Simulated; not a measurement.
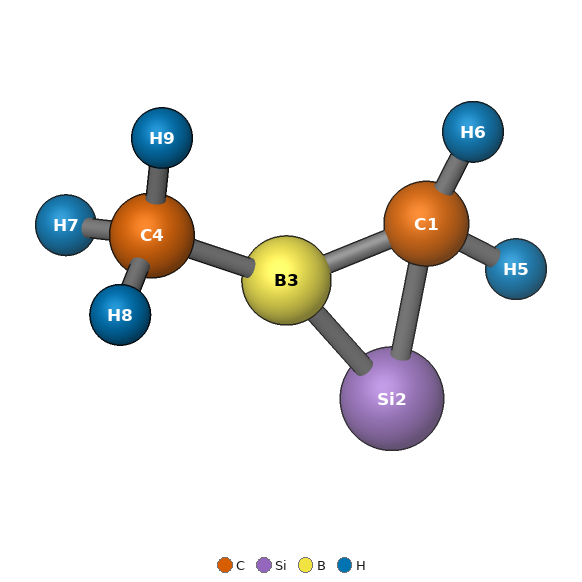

Atoms carry their numbers in the input. Computed geometry: PBE0-D4/def2-TZVP optimisation. No frequency run is at hand to confirm it as a minimum.

Give these bond angles: Si2–C1–B3, Si2–C1–H5, Si2–C1–H6, B3–C1–H5, B3–C1–H6, C1–Si2–B3, C1–B3–Si2, C1–B3–C4, Si2–B3–C4, B3–C4–H7, B3–C4–H8, B3–C4–H9.

| angle | degrees |
| --- | --- |
| Si2–C1–B3 | 64.1 |
| Si2–C1–H5 | 62.4 |
| Si2–C1–H6 | 164.3 |
| B3–C1–H5 | 126.5 |
| B3–C1–H6 | 131.5 |
| C1–Si2–B3 | 44.0 |
| C1–B3–Si2 | 71.9 |
| C1–B3–C4 | 134.3 |
| Si2–B3–C4 | 153.8 |
| B3–C4–H7 | 110.8 |
| B3–C4–H8 | 110.3 |
| B3–C4–H9 | 113.7 |

Timing: the PBE0-D4/def2-TZVP run behind this (9 atoms in its input) took 26 s (wall time) on 2 threads of Arm Neoverse V2. The host was shared, so the time is rough. The program was a development build.
